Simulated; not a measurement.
**SnH5: molecular dynamics (part 1 of 3)**

System: SnH5, multiplicity 2.
Method: UKS BHLYP/def2-SVP.

It belongs to a series of runs on one base structure; here: dynamics from the highest image of the converged band.

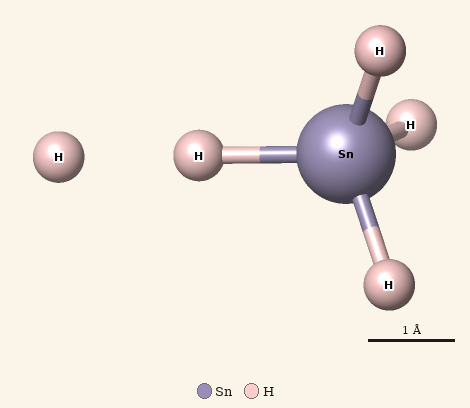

The starting structure (ball-and-stick view, seen at a tilt). Sticks mark near contacts.

## Input file
```yaml
crystal:
  periodic: [false, false, false]
  atoms:
    - { symbol: Sn, position_ang: [0.000404, 0.000133, -0.038394] }
    - { symbol: H, position_ang: [0.000276, 0.000452, 1.691344] }
    - { symbol: H, position_ang: [1.610465, 3.0e-06, -0.597806] }
    - { symbol: H, position_ang: [-0.804562, 1.394317, -0.598336] }
    - { symbol: H, position_ang: [-0.804573, -1.39433, -0.597612] }
    - { symbol: H, position_ang: [-0.000211, -0.000574, 3.342604] }
magnetization:
  spin_polarized: true
  initial_magnetization: 1
basis:
  gaussian: { orbitals: def2-SVP }
hamiltonian:
  xc: { name: BHLYP }
md:
  timestep: 0.5
  n_steps: 200
  ensemble: nve
  temperature: 100.0
  initial_velocities: maxwell_boltzmann
  seed: 6441
```

Hardware: 1 thread of Intel Xeon (Granite Rapids), 32 GiB of memory available, shared host.

Run as:
```bash
dft run input.yaml --threads 1 --pin off --max-ram 2048MiB --backend cpu --events-out ev --progress --plain --runs-dir out
```

## Log
```
Engine: dft, x86_64-unknown-linux-gnu
Functional definition: BHLYP
  parameter a = 0.5
  exchange = (1 - a)*b88_x + a*exact_x
  correlation = lyp_c
640 factors; integrals over basis functions are off by at most 3.9e-4 eV
mean field evaluation 1: about -5906.5719 eV, gradient 5.1e0 eV
mean field evaluation 2: about -5906.8927 eV, gradient 2.0e0 eV
mean field evaluation 4: about -5906.9490 eV, gradient 1.7e-1 eV
mean field evaluation 8: about -5906.9664 eV, gradient 1.1e-2 eV
mean field -5906.96637068 eV, -217.0770102370 hartree, gradient 2.0e-5 eV, S^2 0.753948; 0 other end points of the search recorded, 0 dependent functions left out
the calculation of the forces begins
reference -5906.96655092 eV, -217.0770168607 hartree; 14, 13 occupied and 37, 38 virtual orbitals, 640 factors
md step     0: t =     0.00 fs  T =   100.0 K  F+E_penalty+E_count = -5906.96637068 eV  E_kin = 0.051704 eV  conserved = -5906.91466668 eV  (24 SCF iters)
these checks for a lower state are left out or cut short: starts, cluster_reference, orbital_swaps, neighbouring_geometries, increment
640 factors; integrals over basis functions are off by at most 3.9e-4 eV
mean field evaluation 16: about -5906.9490 eV, gradient 3.7e-1 eV
mean field -5906.96583523 eV, -217.0769905596 hartree, gradient 1.1e-5 eV, S^2 0.753972; 0 other end points of the search recorded, 0 dependent functions left out
the calculation of the forces begins
reference -5906.96601551 eV, -217.0769971846 hartree; 14, 13 occupied and 37, 38 virtual orbitals, 640 factors
md step     1: t =     0.50 fs  T =    99.0 K  F+E_penalty+E_count = -5906.96583523 eV  E_kin = 0.051173 eV  conserved = -5906.91466190 eV  (23 SCF iters)
[... from here on the SCF iterations and repeated set-up lines of each step are left out, up to the last step ...]
md step     2: t =     1.00 fs  T =    95.9 K  F+E_penalty+E_count = -5906.96423104 eV  E_kin = 0.049582 eV  conserved = -5906.91464945 eV  (22 SCF iters)
md step     3: t =     1.50 fs  T =    91.1 K  F+E_penalty+E_count = -5906.96175248 eV  E_kin = 0.047121 eV  conserved = -5906.91463113 eV  (23 SCF iters)
md step     4: t =     2.00 fs  T =    85.3 K  F+E_penalty+E_count = -5906.95868767 eV  E_kin = 0.044078 eV  conserved = -5906.91460939 eV  (23 SCF iters)
md step     5: t =     2.50 fs  T =    78.9 K  F+E_penalty+E_count = -5906.95538017 eV  E_kin = 0.040793 eV  conserved = -5906.91458690 eV  (23 SCF iters)
md step     6: t =     3.00 fs  T =    72.8 K  F+E_penalty+E_count = -5906.95218620 eV  E_kin = 0.037620 eV  conserved = -5906.91456632 eV  (24 SCF iters)
md step     7: t =     3.50 fs  T =    67.5 K  F+E_penalty+E_count = -5906.94943223 eV  E_kin = 0.034882 eV  conserved = -5906.91454998 eV  (23 SCF iters)
md step     8: t =     4.00 fs  T =    63.5 K  F+E_penalty+E_count = -5906.94737808 eV  E_kin = 0.032838 eV  conserved = -5906.91453961 eV  (23 SCF iters)
md step     9: t =     4.50 fs  T =    61.2 K  F+E_penalty+E_count = -5906.94618902 eV  E_kin = 0.031653 eV  conserved = -5906.91453622 eV  (23 SCF iters)
md step    10: t =     5.00 fs  T =    60.7 K  F+E_penalty+E_count = -5906.94591954 eV  E_kin = 0.031380 eV  conserved = -5906.91454000 eV  (23 SCF iters)
md step    11: t =     5.50 fs  T =    61.8 K  F+E_penalty+E_count = -5906.94651021 eV  E_kin = 0.031960 eV  conserved = -5906.91455036 eV  (23 SCF iters)
md step    12: t =     6.00 fs  T =    64.3 K  F+E_penalty+E_count = -5906.94779724 eV  E_kin = 0.033231 eV  conserved = -5906.91456597 eV  (24 SCF iters)
md step    13: t =     6.50 fs  T =    67.6 K  F+E_penalty+E_count = -5906.94953378 eV  E_kin = 0.034949 eV  conserved = -5906.91458495 eV  (24 SCF iters)
md step    14: t =     7.00 fs  T =    71.2 K  F+E_penalty+E_count = -5906.95142031 eV  E_kin = 0.036815 eV  conserved = -5906.91460501 eV  (24 SCF iters)
md step    15: t =     7.50 fs  T =    74.5 K  F+E_penalty+E_count = -5906.95314152 eV  E_kin = 0.038518 eV  conserved = -5906.91462367 eV  (24 SCF iters)
md step    16: t =     8.00 fs  T =    76.9 K  F+E_penalty+E_count = -5906.95440570 eV  E_kin = 0.039767 eV  conserved = -5906.91463854 eV  (25 SCF iters)
md step    17: t =     8.50 fs  T =    78.0 K  F+E_penalty+E_count = -5906.95498308 eV  E_kin = 0.040336 eV  conserved = -5906.91464754 eV  (25 SCF iters)
md step    18: t =     9.00 fs  T =    77.5 K  F+E_penalty+E_count = -5906.95473856 eV  E_kin = 0.040089 eV  conserved = -5906.91464919 eV  (25 SCF iters)
md step    19: t =     9.50 fs  T =    75.5 K  F+E_penalty+E_count = -5906.95365469 eV  E_kin = 0.039012 eV  conserved = -5906.91464286 eV  (24 SCF iters)
md step    20: t =    10.00 fs  T =    72.0 K  F+E_penalty+E_count = -5906.95184081 eV  E_kin = 0.037212 eV  conserved = -5906.91462897 eV  (25 SCF iters)
md step    21: t =    10.50 fs  T =    67.5 K  F+E_penalty+E_count = -5906.94952547 eV  E_kin = 0.034916 eV  conserved = -5906.91460905 eV  (24 SCF iters)
md step    22: t =    11.00 fs  T =    62.8 K  F+E_penalty+E_count = -5906.94703112 eV  E_kin = 0.032445 eV  conserved = -5906.91458572 eV  (24 SCF iters)
md step    23: t =    11.50 fs  T =    58.4 K  F+E_penalty+E_count = -5906.94473246 eV  E_kin = 0.030170 eV  conserved = -5906.91456232 eV  (24 SCF iters)
md step    24: t =    12.00 fs  T =    55.0 K  F+E_penalty+E_count = -5906.94300382 eV  E_kin = 0.028461 eV  conserved = -5906.91454239 eV  (24 SCF iters)
md step    25: t =    12.50 fs  T =    53.4 K  F+E_penalty+E_count = -5906.94216284 eV  E_kin = 0.027634 eV  conserved = -5906.91452913 eV  (24 SCF iters)
md step    26: t =    13.00 fs  T =    54.0 K  F+E_penalty+E_count = -5906.94242023 eV  E_kin = 0.027895 eV  conserved = -5906.91452481 eV  (23 SCF iters)
md step    27: t =    13.50 fs  T =    56.7 K  F+E_penalty+E_count = -5906.94384456 eV  E_kin = 0.029314 eV  conserved = -5906.91453029 eV  (22 SCF iters)
md step    28: t =    14.00 fs  T =    61.5 K  F+E_penalty+E_count = -5906.94634892 eV  E_kin = 0.031804 eV  conserved = -5906.91454485 eV  (23 SCF iters)
md step    29: t =    14.50 fs  T =    68.0 K  F+E_penalty+E_count = -5906.94970240 eV  E_kin = 0.035136 eV  conserved = -5906.91456631 eV  (24 SCF iters)
md step    30: t =    15.00 fs  T =    75.4 K  F+E_penalty+E_count = -5906.95356406 eV  E_kin = 0.038973 eV  conserved = -5906.91459149 eV  (24 SCF iters)
md step    31: t =    15.50 fs  T =    83.0 K  F+E_penalty+E_count = -5906.95753348 eV  E_kin = 0.042917 eV  conserved = -5906.91461669 eV  (23 SCF iters)
md step    32: t =    16.00 fs  T =    90.1 K  F+E_penalty+E_count = -5906.96120866 eV  E_kin = 0.046570 eV  conserved = -5906.91463840 eV  (23 SCF iters)
md step    33: t =    16.50 fs  T =    95.9 K  F+E_penalty+E_count = -5906.96424183 eV  E_kin = 0.049588 eV  conserved = -5906.91465378 eV  (24 SCF iters)
md step    34: t =    17.00 fs  T =   100.0 K  F+E_penalty+E_count = -5906.96638458 eV  E_kin = 0.051724 eV  conserved = -5906.91466105 eV  (22 SCF iters)
md step    35: t =    17.50 fs  T =   102.2 K  F+E_penalty+E_count = -5906.96751643 eV  E_kin = 0.052857 eV  conserved = -5906.91465968 eV  (22 SCF iters)
md step    36: t =    18.00 fs  T =   102.5 K  F+E_penalty+E_count = -5906.96765389 eV  E_kin = 0.053004 eV  conserved = -5906.91465033 eV  (22 SCF iters)
md step    37: t =    18.50 fs  T =   101.2 K  F+E_penalty+E_count = -5906.96694051 eV  E_kin = 0.052306 eV  conserved = -5906.91463469 eV  (23 SCF iters)
md step    38: t =    19.00 fs  T =    98.6 K  F+E_penalty+E_count = -5906.96562053 eV  E_kin = 0.051005 eV  conserved = -5906.91461515 eV  (23 SCF iters)
md step    39: t =    19.50 fs  T =    95.6 K  F+E_penalty+E_count = -5906.96400110 eV  E_kin = 0.049407 eV  conserved = -5906.91459448 eV  (23 SCF iters)
md step    40: t =    20.00 fs  T =    92.5 K  F+E_penalty+E_count = -5906.96240863 eV  E_kin = 0.047833 eV  conserved = -5906.91457540 eV  (23 SCF iters)
md step    41: t =    20.50 fs  T =    90.1 K  F+E_penalty+E_count = -5906.96114515 eV  E_kin = 0.046585 eV  conserved = -5906.91456032 eV  (23 SCF iters)
md step    42: t =    21.00 fs  T =    88.8 K  F+E_penalty+E_count = -5906.96045016 eV  E_kin = 0.045899 eV  conserved = -5906.91455100 eV  (24 SCF iters)
md step    43: t =    21.50 fs  T =    88.8 K  F+E_penalty+E_count = -5906.96047196 eV  E_kin = 0.045923 eV  conserved = -5906.91454847 eV  (23 SCF iters)
md step    44: t =    22.00 fs  T =    90.3 K  F+E_penalty+E_count = -5906.96125148 eV  E_kin = 0.046699 eV  conserved = -5906.91455288 eV  (22 SCF iters)
md step    45: t =    22.50 fs  T =    93.1 K  F+E_penalty+E_count = -5906.96271947 eV  E_kin = 0.048156 eV  conserved = -5906.91456357 eV  (22 SCF iters)
md step    46: t =    23.00 fs  T =    97.0 K  F+E_penalty+E_count = -5906.96470690 eV  E_kin = 0.050128 eV  conserved = -5906.91457916 eV  (23 SCF iters)
md step    47: t =    23.50 fs  T =   101.3 K  F+E_penalty+E_count = -5906.96696693 eV  E_kin = 0.052369 eV  conserved = -5906.91459775 eV  (23 SCF iters)
md step    48: t =    24.00 fs  T =   105.6 K  F+E_penalty+E_count = -5906.96920575 eV  E_kin = 0.054589 eV  conserved = -5906.91461703 eV  (23 SCF iters)
md step    49: t =    24.50 fs  T =   109.2 K  F+E_penalty+E_count = -5906.97111924 eV  E_kin = 0.056485 eV  conserved = -5906.91463460 eV  (23 SCF iters)
md step    50: t =    25.00 fs  T =   111.8 K  F+E_penalty+E_count = -5906.97243170 eV  E_kin = 0.057784 eV  conserved = -5906.91464813 eV  (24 SCF iters)
md step    51: t =    25.50 fs  T =   112.7 K  F+E_penalty+E_count = -5906.97293269 eV  E_kin = 0.058277 eV  conserved = -5906.91465570 eV  (24 SCF iters)
md step    52: t =    26.00 fs  T =   111.9 K  F+E_penalty+E_count = -5906.97250758 eV  E_kin = 0.057852 eV  conserved = -5906.91465598 eV  (24 SCF iters)
md step    53: t =    26.50 fs  T =   109.3 K  F+E_penalty+E_count = -5906.97115796 eV  E_kin = 0.056509 eV  conserved = -5906.91464856 eV  (23 SCF iters)
md step    54: t =    27.00 fs  T =   105.2 K  F+E_penalty+E_count = -5906.96900784 eV  E_kin = 0.054374 eV  conserved = -5906.91463402 eV  (24 SCF iters)
md step    55: t =    27.50 fs  T =   100.0 K  F+E_penalty+E_count = -5906.96629362 eV  E_kin = 0.051680 eV  conserved = -5906.91461401 eV  (24 SCF iters)
md step    56: t =    28.00 fs  T =    94.3 K  F+E_penalty+E_count = -5906.96333718 eV  E_kin = 0.048746 eV  conserved = -5906.91459113 eV  (24 SCF iters)
md step    57: t =    28.50 fs  T =    88.8 K  F+E_penalty+E_count = -5906.96050455 eV  E_kin = 0.045936 eV  conserved = -5906.91456859 eV  (23 SCF iters)
md step    58: t =    29.00 fs  T =    84.3 K  F+E_penalty+E_count = -5906.95815537 eV  E_kin = 0.043606 eV  conserved = -5906.91454964 eV  (24 SCF iters)
md step    59: t =    29.50 fs  T =    81.3 K  F+E_penalty+E_count = -5906.95659092 eV  E_kin = 0.042054 eV  conserved = -5906.91453716 eV  (22 SCF iters)
md step    60: t =    30.00 fs  T =    80.2 K  F+E_penalty+E_count = -5906.95600924 eV  E_kin = 0.041476 eV  conserved = -5906.91453305 eV  (23 SCF iters)
md step    61: t =    30.50 fs  T =    81.1 K  F+E_penalty+E_count = -5906.95647544 eV  E_kin = 0.041938 eV  conserved = -5906.91453790 eV  (22 SCF iters)
md step    62: t =    31.00 fs  T =    83.9 K  F+E_penalty+E_count = -5906.95791263 eV  E_kin = 0.043362 eV  conserved = -5906.91455087 eV  (22 SCF iters)
md step    63: t =    31.50 fs  T =    88.1 K  F+E_penalty+E_count = -5906.96011505 eV  E_kin = 0.045545 eV  conserved = -5906.91456985 eV  (25 SCF iters)
md step    64: t =    32.00 fs  T =    93.2 K  F+E_penalty+E_count = -5906.96278114 eV  E_kin = 0.048189 eV  conserved = -5906.91459188 eV  (23 SCF iters)
md step    65: t =    32.50 fs  T =    98.5 K  F+E_penalty+E_count = -5906.96556030 eV  E_kin = 0.050947 eV  conserved = -5906.91461361 eV  (22 SCF iters)
md step    66: t =    33.00 fs  T =   103.4 K  F+E_penalty+E_count = -5906.96810560 eV  E_kin = 0.053474 eV  conserved = -5906.91463189 eV  (22 SCF iters)
md step    67: t =    33.50 fs  T =   107.3 K  F+E_penalty+E_count = -5906.97012382 eV  E_kin = 0.055480 eV  conserved = -5906.91464422 eV  (22 SCF iters)
md step    68: t =    34.00 fs  T =   109.8 K  F+E_penalty+E_count = -5906.97141541 eV  E_kin = 0.056766 eV  conserved = -5906.91464905 eV  (22 SCF iters)
md step    69: t =    34.50 fs  T =   110.7 K  F+E_penalty+E_count = -5906.97189912 eV  E_kin = 0.057253 eV  conserved = -5906.91464599 eV  (22 SCF iters)
md step    70: t =    35.00 fs  T =   110.2 K  F+E_penalty+E_count = -5906.97161870 eV  E_kin = 0.056983 eV  conserved = -5906.91463577 eV  (22 SCF iters)
md step    71: t =    35.50 fs  T =   108.5 K  F+E_penalty+E_count = -5906.97073183 eV  E_kin = 0.056112 eV  conserved = -5906.91462009 eV  (22 SCF iters)
md step    72: t =    36.00 fs  T =   106.1 K  F+E_penalty+E_count = -5906.96948386 eV  E_kin = 0.054883 eV  conserved = -5906.91460124 eV  (23 SCF iters)
md step    73: t =    36.50 fs  T =   103.6 K  F+E_penalty+E_count = -5906.96817102 eV  E_kin = 0.053589 eV  conserved = -5906.91458190 eV  (22 SCF iters)
md step    74: t =    37.00 fs  T =   101.6 K  F+E_penalty+E_count = -5906.96709821 eV  E_kin = 0.052534 eV  conserved = -5906.91456469 eV  (22 SCF iters)
md step    75: t =    37.50 fs  T =   100.5 K  F+E_penalty+E_count = -5906.96653730 eV  E_kin = 0.051985 eV  conserved = -5906.91455188 eV  (21 SCF iters)
md step    76: t =    38.00 fs  T =   100.9 K  F+E_penalty+E_count = -5906.96669114 eV  E_kin = 0.052146 eV  conserved = -5906.91454509 eV  (21 SCF iters)
md step    77: t =    38.50 fs  T =   102.7 K  F+E_penalty+E_count = -5906.96766726 eV  E_kin = 0.053122 eV  conserved = -5906.91454520 eV  (21 SCF iters)
md step    78: t =    39.00 fs  T =   106.2 K  F+E_penalty+E_count = -5906.96946402 eV  E_kin = 0.054912 eV  conserved = -5906.91455221 eV  (21 SCF iters)
md step    79: t =    39.50 fs  T =   111.0 K  F+E_penalty+E_count = -5906.97197013 eV  E_kin = 0.057405 eV  conserved = -5906.91456533 eV  (22 SCF iters)
md step    80: t =    40.00 fs  T =   116.8 K  F+E_penalty+E_count = -5906.97497723 eV  E_kin = 0.060394 eV  conserved = -5906.91458308 eV  (22 SCF iters)
md step    81: t =    40.50 fs  T =   123.0 K  F+E_penalty+E_count = -5906.97820382 eV  E_kin = 0.063600 eV  conserved = -5906.91460340 eV  (23 SCF iters)
md step    82: t =    41.00 fs  T =   129.0 K  F+E_penalty+E_count = -5906.98132792 eV  E_kin = 0.066704 eV  conserved = -5906.91462393 eV  (22 SCF iters)
md step    83: t =    41.50 fs  T =   134.2 K  F+E_penalty+E_count = -5906.98402514 eV  E_kin = 0.069383 eV  conserved = -5906.91464219 eV  (22 SCF iters)
md step    84: t =    42.00 fs  T =   138.0 K  F+E_penalty+E_count = -5906.98600833 eV  E_kin = 0.071352 eV  conserved = -5906.91465584 eV  (22 SCF iters)
md step    85: t =    42.50 fs  T =   140.0 K  F+E_penalty+E_count = -5906.98706455 eV  E_kin = 0.072402 eV  conserved = -5906.91466299 eV  (22 SCF iters)
md step    86: t =    43.00 fs  T =   140.1 K  F+E_penalty+E_count = -5906.98708489 eV  E_kin = 0.072422 eV  conserved = -5906.91466247 eV  (24 SCF iters)
md step    87: t =    43.50 fs  T =   138.1 K  F+E_penalty+E_count = -5906.98608270 eV  E_kin = 0.071429 eV  conserved = -5906.91465403 eV  (22 SCF iters)
md step    88: t =    44.00 fs  T =   134.5 K  F+E_penalty+E_count = -5906.98419665 eV  E_kin = 0.069558 eV  conserved = -5906.91463855 eV  (22 SCF iters)
md step    89: t =    44.50 fs  T =   129.7 K  F+E_penalty+E_count = -5906.98167656 eV  E_kin = 0.067059 eV  conserved = -5906.91461797 eV  (22 SCF iters)
md step    90: t =    45.00 fs  T =   124.3 K  F+E_penalty+E_count = -5906.97885211 eV  E_kin = 0.064257 eV  conserved = -5906.91459512 eV  (23 SCF iters)
md step    91: t =    45.50 fs  T =   119.0 K  F+E_penalty+E_count = -5906.97608782 eV  E_kin = 0.061514 eV  conserved = -5906.91457332 eV  (23 SCF iters)
md step    92: t =    46.00 fs  T =   114.4 K  F+E_penalty+E_count = -5906.97373043 eV  E_kin = 0.059175 eV  conserved = -5906.91455589 eV  (21 SCF iters)
md step    93: t =    46.50 fs  T =   111.2 K  F+E_penalty+E_count = -5906.97205693 eV  E_kin = 0.057511 eV  conserved = -5906.91454550 eV  (21 SCF iters)
md step    94: t =    47.00 fs  T =   109.6 K  F+E_penalty+E_count = -5906.97123241 eV  E_kin = 0.056689 eV  conserved = -5906.91454374 eV  (21 SCF iters)
md step    95: t =    47.50 fs  T =   109.7 K  F+E_penalty+E_count = -5906.97128529 eV  E_kin = 0.056735 eV  conserved = -5906.91455078 eV  (22 SCF iters)
md step    96: t =    48.00 fs  T =   111.3 K  F+E_penalty+E_count = -5906.97210459 eV  E_kin = 0.057539 eV  conserved = -5906.91456535 eV  (22 SCF iters)
md step    97: t =    48.50 fs  T =   113.9 K  F+E_penalty+E_count = -5906.97345984 eV  E_kin = 0.058875 eV  conserved = -5906.91458498 eV  (22 SCF iters)
md step    98: t =    49.00 fs  T =   116.9 K  F+E_penalty+E_count = -5906.97503984 eV  E_kin = 0.060433 eV  conserved = -5906.91460643 eV  (21 SCF iters)
md step    99: t =    49.50 fs  T =   119.7 K  F+E_penalty+E_count = -5906.97650352 eV  E_kin = 0.061877 eV  conserved = -5906.91462629 eV  (21 SCF iters)
md step   100: t =    50.00 fs  T =   121.6 K  F+E_penalty+E_count = -5906.97753403 eV  E_kin = 0.062893 eV  conserved = -5906.91464148 eV  (21 SCF iters)
md step   101: t =    50.50 fs  T =   122.3 K  F+E_penalty+E_count = -5906.97788737 eV  E_kin = 0.063238 eV  conserved = -5906.91464974 eV  (21 SCF iters)
md step   102: t =    51.00 fs  T =   121.4 K  F+E_penalty+E_count = -5906.97742841 eV  E_kin = 0.062778 eV  conserved = -5906.91464994 eV  (21 SCF iters)
md step   103: t =    51.50 fs  T =   119.0 K  F+E_penalty+E_count = -5906.97614944 eV  E_kin = 0.061507 eV  conserved = -5906.91464214 eV  (21 SCF iters)
md step   104: t =    52.00 fs  T =   115.2 K  F+E_penalty+E_count = -5906.97416958 eV  E_kin = 0.059542 eV  conserved = -5906.91462754 eV  (22 SCF iters)
md step   105: t =    52.50 fs  T =   110.5 K  F+E_penalty+E_count = -5906.97171621 eV  E_kin = 0.057108 eV  conserved = -5906.91460824 eV  (21 SCF iters)
md step   106: t =    53.00 fs  T =   105.4 K  F+E_penalty+E_count = -5906.96909645 eV  E_kin = 0.054505 eV  conserved = -5906.91459148 eV  (21 SCF iters)
md step   107: t =    53.50 fs  T =   100.7 K  F+E_penalty+E_count = -5906.96663678 eV  E_kin = 0.052066 eV  conserved = -5906.91457099 eV  (22 SCF iters)
md step   108: t =    54.00 fs  T =    96.9 K  F+E_penalty+E_count = -5906.96466499 eV  E_kin = 0.050111 eV  conserved = -5906.91455400 eV  (21 SCF iters)
```

Cost: the BHLYP/def2-SVP dynamics run behind this (6 atoms in its input) took 3.6 min on one thread of Intel Xeon 6975P-C (Granite Rapids). The machine was shared, and the program was a development build.
